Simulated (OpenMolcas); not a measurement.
# A workflow on triplet SiH4S

Wanted: a single-point energy (UHF/STO-3G), then a single-point energy (CASSCF(2,2)/STO-3G), then a single-point energy (CASPT2(2,2)/STO-3G), then the energy (SC-NEVPT2(2,2)/STO-3G), then a single-point energy (MRCI(2,2)/STO-3G) of triplet SiH4S. 

The calculation is run with OpenMolcas 26.06.

### Step 1. The system as given

The species is SiH4S (6 atoms), meant as a triplet with charge 0. As SMILES of the parent species, `[H][Si]([H])([H])S`. The shape is that of a GFN2-xTB optimisation. That shape belongs to the parent species and isn't relaxed for this state.

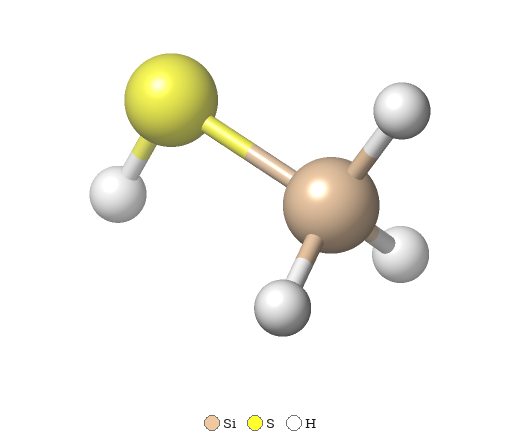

The structure, seen from a chosen angle (silicon light orange, sulfur yellow, hydrogen white).

### Step 2. The energy at UHF/STO-3G (run 1)

Contents of step1.input:

```
&GATEWAY
 BasLib
 $CurrDir
 Coord
 6
 angstrom
 Si       0.201210      -0.014540      -0.544580
 S        0.253720       0.019820       1.601470
 H       -1.056810       0.059910       1.795240
 H        1.606010      -0.020690      -0.909950
 H       -0.503230       1.180600      -0.990160
 H       -0.500900      -1.225100      -0.952020
 Basis
 STO-3G
 Group
 NoSym

&SEWARD

&SCF
 UHF
 Spin
 3
 Scramble
 0.25
 PrOrbitals
 1 1
```

The basis set STO-3G is read from a file made from the Basis Set Exchange's data (not shown).

Launch:

```
$ export MOLCAS_MEM=1860
$ pymolcas step1.input > step1.log
```

The program printed:

```text
--- Start Module: gateway ---
[...]
--- Stop Module: gateway /rc=_RC_ALL_IS_WELL_ ---
--- Start Module: seward ---
[...]
      Basis functions           22
--- Stop Module: seward /rc=_RC_ALL_IS_WELL_ ---
--- Start Module: scf ---
[...]
       Convergence after  17 Iterations
[...]
::    Total SCF energy                               -680.8397614978
[...]
      Total spin, S                                     1.0033990903
[...]
      Total electronic charge=   34.000000
      Total            charge=   -0.000000
[...]
      Dipole Moment (debye):
      Origin of the operator (angstrom)=    0.2076    0.0035    0.5455
                   X= -7.5999E-01               Y=  6.9548E-02               Z=  2.7385E+00           Total=  2.8429E+00
      Quadrupole Moment (debye*angstrom):
[...]
--- Stop Module: scf /rc=_RC_ALL_IS_WELL_ ---
[...]
```

Run time: 1.9 s. Hardware: 1 thread of Arm Neoverse V1, shared host; peak memory 0.37 GiB.

### Step 3. A single-point energy at CASSCF(2,2)/STO-3G (run 2)

Contents of step2.inp:

```
* H4SSi CASSCF
>>> EXPORT MOLCAS_PRINT=2

&GATEWAY
  BasLib=$CurrDir
  Coord
  6
  angstrom
  Si       0.201210      -0.014540      -0.544580
  S        0.253720       0.019820       1.601470
  H       -1.056810       0.059910       1.795240
  H        1.606010      -0.020690      -0.909950
  H       -0.503230       1.180600      -0.990160
  H       -0.500900      -1.225100      -0.952020
  Basis=STO-3G
  Group=NoSym

&SEWARD

&RASSCF
  FileOrb=$CurrDir/step1.UnaOrb
  Spin=3
  Nactel=2 0 0
  Inactive=16
  Ras2=2
  OrbListing=Nothing
```

The basis set STO-3G is read from a file made from the Basis Set Exchange's data (not shown).

Launch:

```
$ export MOLCAS_MEM=1860
$ pymolcas step2.inp > step2.log
```

The program printed:

```text
--- Start Module: gateway ---
[...]
--- Stop Module: gateway /rc=_RC_ALL_IS_WELL_ ---
--- Start Module: seward ---
[...]
      Basis functions           22
--- Stop Module: seward /rc=_RC_ALL_IS_WELL_ ---
--- Start Module: rasscf ---
[...]
      Number of active orbitals                  2
[...]
      Spin quantum number                      1.0
[...]
      Active orbitals                            2
[...]
      Number of CSFs                             1
[...]
      Number of root(s) required                 1
[...]
      Convergence after 12 iterations
[...]
      printout of CI-coefficients larger than  0.05 for root  1
      energy=    -680.837595
      conf/sym  11     Coeff  Weight
             1  uu   1.00000 1.00000
      Natural orbitals and occupation numbers for root  1
      sym 1:   1.000000   1.000000
      ************************************************************************************************************************
      *                                                    Final results                                                     *
[...]
::    RASSCF root number  1 Total energy:   -680.83759544
[...]
      Total electronic charge=   34.000000
      Total            charge=   -0.000000
[...]
      Dipole Moment (debye):
      Origin of the operator (angstrom)=    0.2076    0.0035    0.5455
                   X= -7.5373E-01               Y=  6.8733E-02               Z=  2.7133E+00           Total=  2.8169E+00
      Quadrupole Moment (debye*angstrom):
[...]
--- Stop Module: rasscf /rc=_RC_ALL_IS_WELL_ ---
[...]
```

Run time: 1.9 s. Hardware: 1 thread of Arm Neoverse V1, shared host; peak memory 0.37 GiB.

### Step 4. A single-point energy at CASPT2(2,2)/STO-3G (run 3)

Contents of step3.inp:

```
&gateway
baslib = $CurrDir
coord
6
angstrom
Si       0.201210      -0.014540      -0.544580
S        0.253720       0.019820       1.601470
H       -1.056810       0.059910       1.795240
H        1.606010      -0.020690      -0.909950
H       -0.503230       1.180600      -0.990160
H       -0.500900      -1.225100      -0.952020
basis = STO-3G
group = NoSym
&seward
&rasscf
fileorb = $CurrDir/step2.RasOrb
spin = 3
nactel = 2 0 0
inactive = 16
ras2 = 2
orblisting = Nothing
&caspt2
imaginary = 0.1
frozen = 10
```

The basis set STO-3G is read from a file made from the Basis Set Exchange's data (not shown).

Launch:

```
$ export MOLCAS_MEM=1860
$ pymolcas step3.inp > step3.log
```

The program printed:

```text
--- Start Module: gateway ---
[...]
--- Stop Module: gateway /rc=_RC_ALL_IS_WELL_ ---
[...]
      Basis functions           22
[...]
--- Start Module: rasscf ---
[...]
      Number of active orbitals                  2
[...]
      Spin quantum number                      1.0
[...]
      Active orbitals                            2
[...]
      Number of CSFs                             1
[...]
      Number of root(s) required                 1
[...]
      Convergence after  4 iterations
[...]
      printout of CI-coefficients larger than  0.05 for root  1
      energy=    -680.837595
      conf/sym  11     Coeff  Weight
             1  uu   1.00000 1.00000
      Natural orbitals and occupation numbers for root  1
      sym 1:   1.000000   1.000000
      ************************************************************************************************************************
      *                                                    Final results                                                     *
[...]
::    RASSCF root number  1 Total energy:   -680.83759544
[...]
      Total electronic charge=   34.000000
      Total            charge=   -0.000000
[...]
      Dipole Moment (debye):
      Origin of the operator (angstrom)=    0.2076    0.0035    0.5455
                   X= -7.5373E-01               Y=  6.8730E-02               Z=  2.7133E+00           Total=  2.8169E+00
      Quadrupole Moment (debye*angstrom):
[...]
--- Stop Module: rasscf /rc=_RC_ALL_IS_WELL_ ---
--- Start Module: caspt2 ---
[...]
 ###    WARNING: User changed nr of frozen orbitals.                         ###
 ###############################################################################
[...]
      E2 (Variational):          -0.0520321293
      Total energy:            -680.8896275650
[...]
      Reference weight:           0.97441
[...]
::    CASPT2 Root  1     Total energy:   -680.88962757
[...]
--- Stop Module: caspt2 /rc=_RC_ALL_IS_WELL_ ---
[...]
```

Wall time 1.8 s (1 thread of Arm Neoverse V1, shared host); peak memory 0.37 GiB.

### Step 5. A single-point energy at SC-NEVPT2(2,2)/STO-3G (run 4)

Contents of step4.input:

```
&gateway
 baslib=$CurrDir
 coord
 6
 angstrom
 Si       0.201210      -0.014540      -0.544580
 S        0.253720       0.019820       1.601470
 H       -1.056810       0.059910       1.795240
 H        1.606010      -0.020690      -0.909950
 H       -0.503230       1.180600      -0.990160
 H       -0.500900      -1.225100      -0.952020
 basis=STO-3G
 group=NoSym

&seward

&rasscf
 fileorb=$CurrDir/step2.RasOrb
 spin=3
 nactel=2 0 0
 inactive=16
 ras2=2
 orblisting=Nothing

&caspt2
 sc-nevpt2
 frozen=10
```

The basis set STO-3G is read from a file made from the Basis Set Exchange's data (not shown).

Launch:

```
$ export MOLCAS_MEM=1860
$ pymolcas step4.input > step4.log
```

The program printed:

```text
--- Start Module: gateway ---

                                              &GATEWAY

                       available to each process: 1.9 GB of memory, 1 thread

 Basis Set     1 Label: SI.STO-3G
 Basis set is read from library:.
 basistype.tbl is not found

 Basis Set     2 Label: S.STO-3G
 Basis set is read from library:.
 basistype.tbl is not found

 Basis Set     3 Label: H.STO-3G
 Basis set is read from library:.
 basistype.tbl is not found

++    Symmetry information:
      ---------------------

                    Character Table for C1

                             E
                    a        1  x, y, xy, Rz, z, xz, Ry, yz, Rx, I
--

++    Basis set information:
      ----------------------

      Basis set label: SI.STO-3G.........

      Electronic valence basis set:
      ------------------
      Associated Effective Charge  14.000000 au
      Associated Actual Charge     14.000000 au
      Nuclear Model: Point charge

      Shell  nPrim  nBasis  Cartesian Spherical Contaminant
         s       9       3        X
[... 127 lines left out ...]
      Nuclear repulsion energy =   89.52750408
[... 76 lines left out ...]
      Convergence after  4 iterations
[... 10 lines left out ...]
      printout of CI-coefficients larger than  0.05 for root  1
[... 1 line left out ...]
      conf/sym  11     Coeff  Weight
[... 6 lines left out ...]
      *                                                    Final results                                                     *
[... 6 lines left out ...]
      RASSCF energy for state  1                   -680.83759544
[... 12 lines left out ...]
::    RASSCF root number  1 Total energy:   -680.83759544
[... 29 lines left out ...]
      Dipole Moment (debye):
[... 28 lines left out ...]
      Spin density orbitals for root   1 are written to the SPDORB.1 file
[... 56 lines left out ...]
      Imaginary shift                            0.00
[... 11 lines left out ...]
++ NEVPT2 computation for group   1

********************************************************************************
 Multi-State initialization phase begins for group   1
--------------------------------------------------------------------------------
********************************************************************************
 Compute H0 matrices for state    1
--------------------------------------------------------------------------------
--------------------------------------------------------------------------------
 H0 matrices have been computed.

********************************************************************************
  NEVPT2 EQUATION SOLUTION
--------------------------------------------------------------------------------
 ###############################################################################
 ###    Location: AixRd                                                      ###
 ###    File: LUCIEX                                                         ###
 ###    Premature abort while reading buffer from disk                       ###
 ###    End of file reached                                                  ###
 ###############################################################################

--- Stop Module: caspt2 /rc=-6 ---

.########################.
.# Non-zero return code #.
.########################.

    Timing: Wall=1.54 User=1.18 System=0.34
```

Wall time 1.8 s (1 thread of Arm Neoverse V1, shared host); peak memory 0.37 GiB.

The program stopped with an error.

### Step 6. The energy at MRCI(2,2)/STO-3G (run 5)

Contents of step5.inp:

```
>>> EXPORT MOLCAS_PRINT=2

&GATEWAY
  BASLIB=$CurrDir
  COORD
  6
  angstrom
  Si       0.201210      -0.014540      -0.544580
  S        0.253720       0.019820       1.601470
  H       -1.056810       0.059910       1.795240
  H        1.606010      -0.020690      -0.909950
  H       -0.503230       1.180600      -0.990160
  H       -0.500900      -1.225100      -0.952020
  BASIS=STO-3G
  GROUP=NoSym

&SEWARD

&RASSCF
  FILEORB=$CurrDir/step2.RasOrb
  SPIN=3
  NACTEL=2 0 0
  INACTIVE=16
  RAS2=2
  ORBLISTING=Nothing

&MOTRA
  LUMORB
  FROZEN=10

&GUGA
  ELECTRONS=14
  SPIN=3
  INACTIVE=6
  ACTIVE=2
  CIALL=1

&MRCI
  SDCI
```

The basis set STO-3G is read from a file made from the Basis Set Exchange's data (not shown).

Launch:

```
$ export MOLCAS_MEM=1860
$ pymolcas step5.inp > step5.log
```

The program printed:

```text
--- Start Module: gateway ---
[...]
--- Stop Module: gateway /rc=_RC_ALL_IS_WELL_ ---
[...]
      Basis functions           22
[...]
      Number of active orbitals                  2
[...]
      Spin quantum number                      1.0
[...]
      Active orbitals                            2
[...]
      Number of CSFs                             1
[...]
      Number of root(s) required                 1
[...]
      Convergence after  4 iterations
[...]
      printout of CI-coefficients larger than  0.05 for root  1
      energy=    -680.837595
      conf/sym  11     Coeff  Weight
             1  uu   1.00000 1.00000
      Natural orbitals and occupation numbers for root  1
      sym 1:   1.000000   1.000000
      ************************************************************************************************************************
      *                                                    Final results                                                     *
[...]
::    RASSCF root number  1 Total energy:   -680.83759544
[...]
      Dipole Moment (debye):
      Origin of the operator (angstrom)=    0.2076    0.0035    0.5455
                   X= -7.5373E-01               Y=  6.8730E-02               Z=  2.7133E+00           Total=  2.8169E+00
      Quadrupole Moment (debye*angstrom):
[...]
      *** WARNING: Default frozen orbitals is overwritten by user input.
      *** Default values:   7
[...]
--- Start Module: guga ---
[...]
--- Stop Module: guga /rc=_RC_ALL_IS_WELL_ ---
--- Start Module: mrci ---
[...]
       (But an ACPF correction will be computed)
       USE THE DEFAULT ACPF G-VALUE GFAC=  0.14285714285714285
[...]
                      CI ENERGY:  -680.91382499
[...]
                ACPF CORRECTION:    -0.00389974
[...]
      Total electronic charge=   34.000000
      Total            charge=   -0.000000
[...]
     ACPF CORRECTION:     -0.00389974
[...]
  CI State   1     Total energy:   -680.91382499     QDav:     -0.00458883     QACPF:     -0.00389974
[...]
--- Stop Module: mrci /rc=_RC_ALL_IS_WELL_ ---
[...]
```

It took 1.9 s on 1 thread of Arm Neoverse V1, shared host; peak memory 0.37 GiB.

### Step 7. What came out

| quantity | value |
| --- | --- |
| run 1, UHF/STO-3G: total energy | -680.83976 Eh |
| run 1, UHF/STO-3G: dipole moment | 2.84 D |
| run 1, UHF/STO-3G: ⟨S²⟩ | 2.010 |
| run 2, CASSCF(2,2)/STO-3G: total energy | -680.83760 Eh |
| run 2, CASSCF(2,2)/STO-3G: dipole moment (CASSCF density) | 2.82 D |
| run 3, CASPT2(2,2)/STO-3G: total energy | -680.88963 Eh |
| run 3, CASPT2(2,2)/STO-3G: dipole moment (CASSCF density) | 2.82 D |
| run 5, MRCI(2,2)/STO-3G: total energy | -680.91382 Eh |
| run 5, MRCI(2,2)/STO-3G: dipole moment (CASSCF density) | 2.82 D |
| run 4, SC-NEVPT2(2,2)/STO-3G | no result (crashed) |

**Reading.** Mulliken charges (run 2, CASSCF(2,2)/STO-3G) run from -0.19 on H5 to +0.33 on Si1; they depend strongly on the basis. Mulliken charges (run 3, CASPT2(2,2)/STO-3G) of the CASSCF density run from -0.19 on H5 to +0.33 on Si1; they depend strongly on the basis. Mulliken charges (run 5, MRCI(2,2)/STO-3G) of the CASSCF density run from -0.19 on H5 to +0.33 on Si1; they depend strongly on the basis. 1 of the 5 runs did not end normally.
